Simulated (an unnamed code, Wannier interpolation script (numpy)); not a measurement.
## Spin Hall response of honeycomb As sheet capped with H on both sides

Aim: the intrinsic spin Hall conductivity of honeycomb As sheet capped with H on both sides and its change with filling.

Method: PBE, plane waves, spinors with spin–orbit coupling; Wannier interpolation on the unnamed code's states.

## 1. Starting point

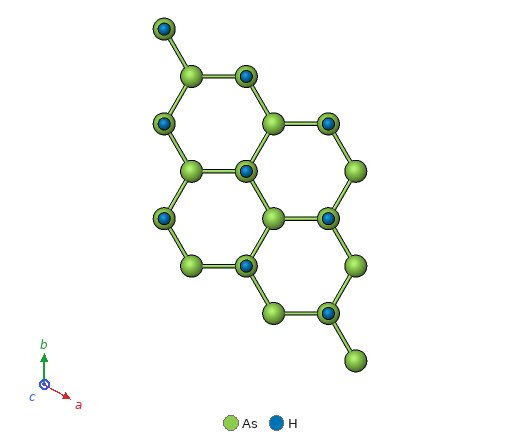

Start, viewed from above; arsenic green, hydrogen blue. 3×3×1 cells are drawn.

The cell holds 4 atoms: 2 As and 2 H. Its edges and angles: a = 4.361 Å, b = 4.361 Å, c = 16.150 Å, α = 90.0°, β = 90.0°, γ = 120.0°. own sheet built from covalent radii, 13 A of vacuum; start for a relaxation. Vacuum lies along c.

 

## 2. Coarse relaxation

The built sheet is only a guess, so atoms and in-plane cell are relaxed first, cheaply: no spin–orbit coupling and a coarse mesh. The height of the cell is held.

Contents of input.yaml:

```yaml
crystal:
  lattice:
    - [4.360931, 0.0, 0.0]
    - [-2.180465, 3.776677, 0.0]
    - [0.0, 0.0, 16.15]
  atoms:
    - { symbol: As, position: [0.33333333, 0.66666667, 0.50464396] }
    - { symbol: As, position: [0.66666667, 0.33333333, 0.49535604] }
    - { symbol: H, position: [0.33333333, 0.66666667, 0.59752322] }
    - { symbol: H, position: [0.66666667, 0.33333333, 0.40247678] }
kpoints:
  mp_grid: { grid: [5, 5, 1] }
scf:
  occupations: { method: fermi_dirac, width: 0.05 }
  max_iter: 100
  lower_state_search: "off"
hamiltonian:
  xc: pbe
  pseudopotentials: { kind: paw, paw: { folder: soft_1 } }
relax:
  adjacent_minimum: "off"
  f_tol: 0.05
  max_steps: 40
  cell: { fix: [c, alpha, beta] }
```

Started as:

```console
$ dft run input.yaml --threads 4 --pin off --max-ram 10240MiB --backend cpu --events-out ev --progress --plain --runs-dir out
```

Numbers of over 12 decimals in the logs are rounded to 6 here.

The log of the run:

```text
Engine: dft, aarch64-unknown-linux-gnu
Pseudopotentials: kind: paw
Pseudopotential: As, paw, valence charge 15, recommended cutoff 420 eV (normal), soft_1/As.paw
Pseudopotential: H, paw, valence charge 1, recommended cutoff 420 eV (normal), soft_1/H.paw
Functional definition: PBE
  parameter kappa = 0.804
  parameter beta = 0.066725
  exchange = pbe_x(kappa = kappa, mu = beta*pi^2/3)
[...]
cell:  # Å, volume = 300.5191 Å³
    - [4.635371, -3.0684189095363415e-7, 0]
    - [-2.317685, 4.014349, 0]
    - [0, 0, 16.15]
  atoms:
    - { symbol: As, position: [0.333333, 0.666667, 0.499564] }
    - { symbol: As, position: [0.666667, 0.333333, 0.500436] }
    - { symbol: H, position: [0.333333, 0.666667, 0.594400] }
    - { symbol: H, position: [0.666667, 0.333333, 0.405600] }
[key lines of the parts left out:]
SCF converged after 6 iterations
Free energy (F): -9743.530648 eV
Fermi energy:    -1.468289 eV
P = ⅓ Tr σ = 0.0106 GPa (0.106 kbar)
```

Elapsed: 2.5 s, on 4 threads of Arm Neoverse V2, shared host; peak memory 0.49 GiB.

Relaxation path:

```
step  energy less that of the first step (eV)  largest force component (eV/Å)  pressure (GPa)  volume (Å³)
   1                                   0.0000                          1.0643            2.00       265.99
   2                                  -0.2230                          0.5278            0.39       292.55
   3                                  -0.3044                          0.0667           -0.01       301.20
   4                                  -0.3048                          0.0038            0.00       300.52
  5*                                  -0.3101                          0.0019            0.01       300.52
```

Relaxation steps marked * repeat the geometry before them on a plane-wave basis chosen anew for their cell, so energy and pressure can jump there.

The run keeps the 12 symmetry operations that it works with, so distortions that break them were not tested.

```csv
cell as run,before,after,change
a (Å),4.361,4.635,+6.3 %
b (Å),4.361,4.635,+6.3 %
```

The atoms that moved most (Å, along periodic axes as changes of fractional coordinates times the final cell, across vacuum about the mean position):

| atom | dx | dy | dz | length |
| --- | --- | --- | --- | --- |
| As1 | 0.000 | 0.000 | -0.082 | 0.082 |
| As2 | 0.000 | 0.000 | 0.082 | 0.082 |
| H4 | 0.000 | 0.000 | 0.050 | 0.050 |
| H3 | 0.000 | 0.000 | -0.050 | 0.050 |

The relaxed structure:

```xyz
4
Lattice="4.6354 0.0000 0.0000 -2.3177 4.0143 0.0000 0.0000 0.0000 16.1500" Properties=species:S:1:pos:R:3
As    0.0000    2.6762    8.0680
As    2.3177    1.3381    8.0820
H     0.0000    2.6762    9.5996
H     2.3177    1.3381    6.5504
```

## 3. Relaxation

A finer mesh and a tighter force limit carry the relaxation on; a new start also renews the basis for the changed cell.

input.yaml, the sections that differ from step 2:

```yaml
crystal:
  lattice:
    - [4.6353708661, -3.068e-07, 0.0]
    - [-2.3176851673, 4.0143490795, 0.0]
    - [0.0, 0.0, 16.15]
  atoms:
    - { symbol: As, position: [0.3333333333, 0.6666666667, 0.4995637806] }
    - { symbol: As, position: [0.6666666667, 0.3333333333, 0.5004362194] }
    - { symbol: H, position: [0.3333333333, 0.6666666667, 0.5943999626] }
    - { symbol: H, position: [0.6666666667, 0.3333333333, 0.4056000374] }
kpoints:
  mp_grid: { grid: [6, 6, 1] }
relax:
  adjacent_minimum: "off"
  f_tol: 0.01
  max_steps: 60
  cell: { fix: [c, alpha, beta] }
# scf, hamiltonian: as in step 2
```

The log of the run:

```text
[...]
Crystal: 4 atoms, lattice volume = 300.519 Å³
Basis set: ecut = 420 eV, 5891 PW (Γ), exchange–correlation on 64×64×216 points (8 copies of the dense FFT grid, shifted against one another)
Bands: 20, of which v1, the nominal top of the filled ones, is band 16 counted from 1 (15 counted from 0)
Symmetry: 12 space group operations
[...]
k-points: 7 of 36
[...]
--- Relaxed structure (1 steps of the walk, 1 accepted, 1 SCFs on fresh bases) ---
[...]
cell:  # Å, volume = 300.5191 Å³
    - [4.635371, -3.0683083375402127e-7, 0.0]
    - [-2.317685, 4.014349, 0.0]
    - [0.0, 0.0, 16.15]
  atoms:
    - { symbol: As, position: [0.333333, 0.666667, 0.499564] }
    - { symbol: As, position: [0.666667, 0.333333, 0.500436] }
    - { symbol: H, position: [0.333333, 0.666667, 0.5943999626] }
    - { symbol: H, position: [0.666667, 0.333333, 0.405600] }
[key lines of the parts left out:]
SCF converged after 4 iterations
Free energy (F): -9743.484707 eV
Fermi energy:    -1.109762 eV
P = ⅓ Tr σ = 0.0310 GPa (0.310 kbar)
```

Wall time 1.2 s (4 threads); peak memory 0.51 GiB; 4.1 s of CPU time.

Little changed from the start: no atom moved by 0.005 Å and no cell edge by 0.1 %.

## 4. The state with spin–orbit coupling

A spin Hall current needs spin–orbit coupling here, so the states are spinors from the start. The run fixes the density and the energy scale for the windows of the Wannier step. A path through the zone is solved too, as a test for the model.

Contents of input.yaml:

```yaml
crystal:
  lattice:
    - [4.6353708662, -3.068e-07, 0.0]
    - [-2.3176851674, 4.0143490795, 0.0]
    - [0.0, 0.0, 16.15]
  atoms:
    - { symbol: As, position: [0.3333333333, 0.6666666667, 0.4995637806] }
    - { symbol: As, position: [0.6666666667, 0.3333333333, 0.5004362194] }
    - { symbol: H, position: [0.3333333333, 0.6666666667, 0.5943999626] }
    - { symbol: H, position: [0.6666666667, 0.3333333333, 0.4056000374] }
kpoints:
  mp_grid: { grid: [5, 5, 1] }
  band_path:
    path:
      - [0.0, 0.0, 0.0]
      - [0.5, 0.0, 0.0]
      - [0.3333333333, 0.3333333333, 0.0]
      - [0.0, 0.0, 0.0]
    npoints: 15
scf:
  occupations: { method: fermi_dirac, width: 0.05 }
  n_extra_bands: 10
  max_iter: 120
  lower_state_search: "off"
hamiltonian:
  xc: pbe
  pseudopotentials: { kind: paw_fr, paw: { folder: soft_1 } }
magnetization:
  noncollinear: true
  spin_orbit: true
output:
  write_bands: true
  eigenvalues: true
checkpoint:
  write: ck
```

The log of the run:

```text
[...]
non-collinear run that drives no moment, with spin-orbit: no starting moment large enough to seed its density (crystal.atoms[].spin), no starting occupations that ask for one, no magnetisation constraint and no magnetic field, so the semilocal B_xc is pinned to zero
Crystal: 4 atoms, lattice volume = 300.519 Å³
Basis set: ecut = 420 eV, 5891 PW (Γ)
Bands: 42, of which v1, the nominal top of the filled ones, is band 32 counted from 1 (31 counted from 0)
Symmetry: 12 space group operations + 12 with time reversal
[...]
k-points: 5 of 25
Projection manifold: j_resolved (fully-relativistic pseudo-atomic orbitals)
[...]
SCF iter   1: F=—  HF=-9744.256626 eV  |F-HF|=—  |Δ(HF+E_count)|=         —  Δρ=2.37e-2  dr2=1.42e0  dr2_m=0.00e0 (ungated)  ethr=3.10e-3  |M|=0.00e0 ∫|m|=0.00e0 μB  |m|>n=0.0e0 m-floor=0.0e0 τ_xc=0.0e0  β_m=0.30  ⟨swp⟩=11.2  Hψ=587  notcnv=0  defer=2
[...]
spin=Noncollinear: Resta preconditioning applied to the charge; magnetization (m_x, m_y, m_z) channels mix plain (no charge-response kernel on spin).
SCF iter   2: F=—  HF=-9743.985694 eV  |F-HF|=—  |Δ(HF+E_count)|=   2.71e-1  Δρ=1.53e-2  dr2=6.06e-1  dr2_m=0.00e0 (ungated)  ethr=3.10e-3  |M|=0.00e0 ∫|m|=0.00e0 μB  |m|>n=0.0e0 m-floor=0.0e0 τ_xc=0.0e0  β_m=0.58  ⟨swp⟩=2.8  Hψ=142  notcnv=0  defer=10
[...]
SCF iter   8: F=-9743.784274 eV  HF=-9743.784274 eV  |F-HF|=3.61e-9  |Δ(HF+E_count)|=   6.06e-8  Δρ=9.92e-7  dr2=2.45e-9  dr2_m=0.00e0 (ungated)  ethr=3.13e-10  |M|=0.00e0 ∫|m|=0.00e0 μB  |m|>n=0.0e0 m-floor=0.0e0 τ_xc=0.0e0  ⟨swp⟩=3.6  Hψ=254  notcnv=0
SCF 1 converged in 8 iterations: F = -9743.784274 eV  dr2 = 2.45e-9
[...]
NSCF: frozen V_eff on 46 k-points
SCF converged after 8 iterations
Magnetization: |M| = 0.0000 μB,  M = (+0.0000, +0.0000, +0.0000) μB
Absolute magnetization: 0.0000 μB (∫|m|)
  site 0: m = (+0.0000, +0.0000, +0.0000) μB, |m| = 0.0000 μB  (R = 0.63 Å)
  site 1: m = (+0.0000, +0.0000, +0.0000) μB, |m| = 0.0000 μB  (R = 0.63 Å)
  site 2: m = (+0.0000, +0.0000, +0.0000) μB, |m| = 0.0000 μB  (R = 0.63 Å)
  site 3: m = (+0.0000, +0.0000, +0.0000) μB, |m| = 0.0000 μB  (R = 0.63 Å)
Free energy (F): -9743.784274 eV
[...]
Internal energy: -9743.784274 eV  (E = F + TS)
E sigma→0 (E₀):  -9743.784274 eV
Entropy (-TS):   -0.000000 eV (-0.000 meV/atom)
Fermi energy:    -1.484200 eV
[...]
--- Band table (eV; the first three rows and the last of 5) ---
  k-point 0: bands = [... 28 lower, -4.8505, -4.8505, -4.7922, -4.7922, -0.6923, -0.6923, -0.5232, -0.5232, ... 6 higher]
  k-point 1: bands = [... 28 lower, -5.1031, -5.1031, -4.1038, -4.1038, -0.5559, -0.5559, 0.2938, 0.2938, ... 6 higher]
  k-point 2: bands = [... 28 lower, -5.5577, -5.5577, -3.6359, -3.6359, 0.7048, 0.7048, 1.2174, 1.2174, ... 6 higher]
  k-point 4: bands = [... 28 lower, -5.8814, -5.8814, -2.3426, -2.3426, -0.0466, -0.0466, 1.6451, 1.6451, ... 6 higher]
```

Elapsed: 16 s, on 4 threads; peak memory 1.2 GiB.

In the SCF lines HF is the Harris–Foulkes energy and dr2 the Hartree energy of the density residual, in eV; the loop may stop once dr2 is under the threshold and the program's other checks hold. Hψ counts applications of the Hamiltonian.

Read from the output:

```
Fermi energy                      : -1.484 eV
gap, the smaller of mesh and path : 0.196 eV
```

The run, held to time reversal, converged; its Fermi energy lies at -1.48 eV on this program's zero.

## 5. Topological invariants

The run restarts from the converged density, follows the filled states over planes of the zone, and reads parities where the symmetry of the state allows it.

input.yaml: that of step 4 with these lines changed.

```diff
@@ -12,9 +12,2 @@
   mp_grid: { grid: [5, 5, 1] }
-  band_path:
-    path:
-      - [0.0, 0.0, 0.0]
-      - [0.5, 0.0, 0.0]
-      - [0.3333333333, 0.3333333333, 0.0]
-      - [0.0, 0.0, 0.0]
-    npoints: 15
 scf:
@@ -30,6 +23,5 @@
   spin_orbit: true
+checkpoint:
+  read: ck
 output:
-  write_bands: true
-  eigenvalues: true
-checkpoint:
-  write: ck
+  topological_invariants: true
```

The log of the run:

```text
[...]
Crystal: 4 atoms, lattice volume = 300.519 Å³
Basis set: ecut = 420 eV, 5891 PW (Γ)
Bands: 42, of which v1, the nominal top of the filled ones, is band 32 counted from 1 (31 counted from 0)
Symmetry: 12 space group operations + 12 with time reversal
[...]
k-points: 5 of 25
[...]
--- Topological invariants of the lowest 32 bands, as many as the electrons (of this functional, at the state reached) ---
  two sampled axes: the sheet's index is ν = 1
  bands 32 and 33 are separated throughout the plane, as estimated from the states at the SCF's k-points
  smallest direct gap kept (no minimum is searched for): 0.2058 eV, known to 1.1e-3 eV, at k = (0.3354, 0.3354, 0.0000) in reciprocal vectors
  plane       ν
  k3 = 0      1
[key lines of the parts left out:]
Converged-ψ floor refinement (derivative, response, wavefunction or occupation consumer): ⟨swp⟩=6.2  Hψ=798  notcnv=0
SCF converged after 2 iterations
Magnetization: |M| = 0.0000 μB,  M = (+0.0000, +0.0000, +0.0000) μB
Free energy (F): -9743.784274 eV
Fermi energy:    -1.484204 eV
```

Run time: 13 s. Hardware: 4 threads; peak memory 1.1 GiB; 48 s of CPU time.

Planes of the zone:

```
normal   place  result
    b3  centre   ν = 1
```

Odd-parity filled bands at the time-reversal-invariant points:

```csv
k,odd bands
"(0.0, 0.0, 0.0)",14
"(0.0, 0.5, 0.0)",16
"(0.5, 0.0, 0.0)",16
"(0.5, 0.5, 0.0)",16
```

The Z₂ index is 1: the filled bands are those of a quantum spin Hall system, with protected edge states across the direct gap.

[end of part 1 of 2]

[Logs and program files are shortened in this print: banners, set-up blocks, solver, clock and traceback lines can be left out without a mark of their own.]

[Logs are printed without paths, hosts, clocks, repeated set-up lines and the standing remarks that a program may print on its own settings, such as how far it seeks lower states.]

[Hosts, paths, dates, database ids (printed as entryN), source tags and the programs' standing remarks are cut or masked in the printed files.]

[Where a cell is said to come from a database of computed structures, the database is the Materials Project.]

[Lattice constants of own cells that a recipe calls measured were typed without a cited source.]
